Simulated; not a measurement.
```xyz
7
charge 1, multiplicity 1
Si   -2.1144   -1.1507    0.3553
C     1.3089    0.2729    0.0251
O     0.7878    1.4105   -0.1425
S     0.0005   -1.0136   -0.3878
H    -2.1635    0.3322    0.0284
H     1.4436    2.1153    0.0265
H     0.6891   -2.0732    0.0705
```

What structure does this define?

It has 7 atoms: 1 carbon, 3 hydrogen, 1 oxygen, 1 sulfur and 1 silicon (CH3OSSi(+)). This geometry has C1 symmetry. Coordination: 1 Si bent; 1 C bent; 1 O bent; 1 S trigonal pyramidal.

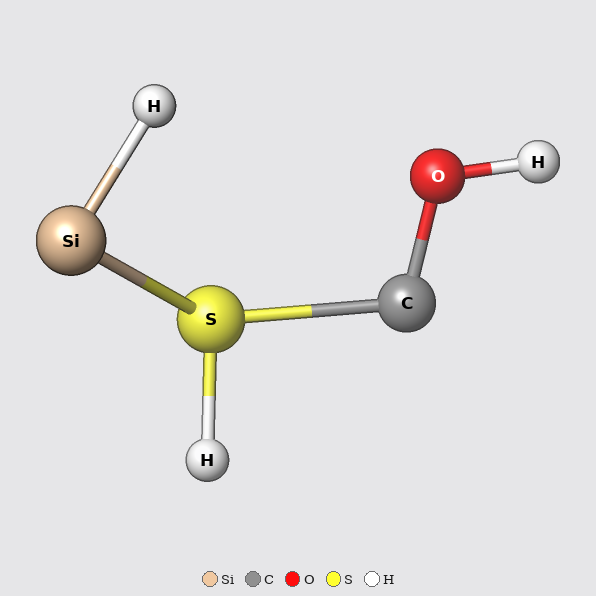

The picture comes from a calculation with the program.

Time and hardware: the CCSD(T)/def2-TZVPP run behind this (7 atoms in its input) took 34 s of wall time on 2 threads of AMD EPYC 7R13. The host was shared, and the program was a development build.
